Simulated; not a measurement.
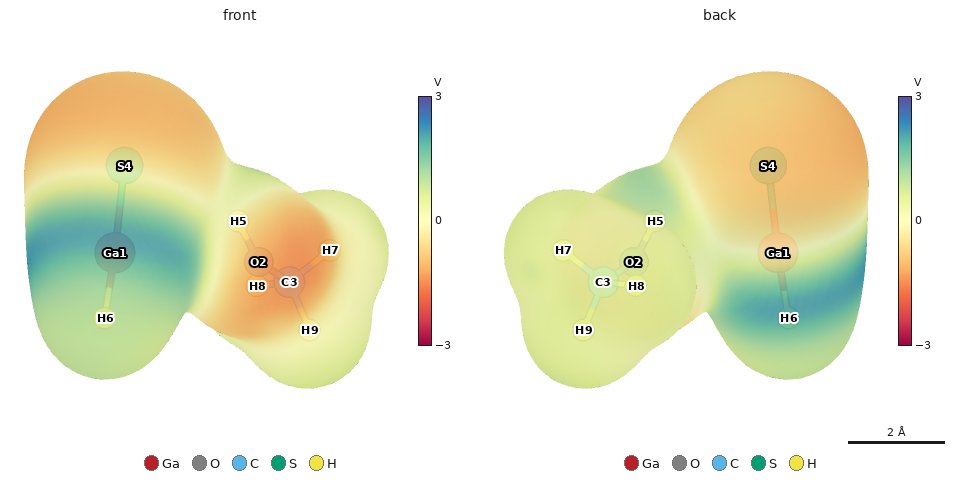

Figure. GaHS···CH$_{4}$O. The molecular electrostatic potential painted on the density surface at 0.002 e/bohr³, seen from the front and from behind; red is negative and blue positive.

These are results of an electronic-structure code, RKS PBE0/def2-SVP, not measurements.

Input file:

```
crystal:
  periodic: [false, false, false]
  atoms:
    - { symbol: Ga, position_ang: [-0.7966, -0.2241, 1.9304] }
    - { symbol: O, position_ang: [0.0579, 0.0064, -0.0795] }
    - { symbol: C, position_ang: [0.4741, -0.2258, -1.4042] }
    - { symbol: S, position_ang: [-0.2957, 1.8438, 2.0653] }
    - { symbol: H, position_ang: [0.1367, 1.157, 0.4647] }
    - { symbol: H, position_ang: [-1.3207, -1.6717, 2.2679] }
    - { symbol: H, position_ang: [1.52, 0.0683, -1.526] }
    - { symbol: H, position_ang: [-0.1503, 0.3386, -2.1028] }
    - { symbol: H, position_ang: [0.3745, -1.2925, -1.6157] }
basis:
  gaussian: { orbitals: def2-SVP }
hamiltonian:
  xc: pbe0
relax:
  f_tol: 0.15
  max_steps: 25
  restrain:
    - { distance: [4, 1], at: 0.97, k: 30.0 }
    - { distance: [0, 1], at: 3.18, k: 30.0 }
    - { distance: [4, 3], at: 2.66, k: 30.0 }
output:
  orbitals: {}
```

Launched as:

```sh
dft run input.yaml --threads 2 --pin off --max-ram 3072MiB --backend cpu --events-out ev --progress --plain --runs-dir out
```

The fields are those of the relaxed geometry.

**Where is the surface potential most negative and most positive?**

The most negative region (about −1.5 V, or −35 kcal/mol for a unit charge) lies over O2, the most positive (about +2.1 V, or +48 kcal/mol for a unit charge) over Ga1. O2 is a likely acceptor of a hydrogen bond.

Cost: the PBE0/def2-SVP relaxation behind this (9 atoms in its input) took 26 s of wall time on 2 threads of Intel Xeon Platinum 8488C (Sapphire Rapids). The host was shared with other jobs. The program was a development build.
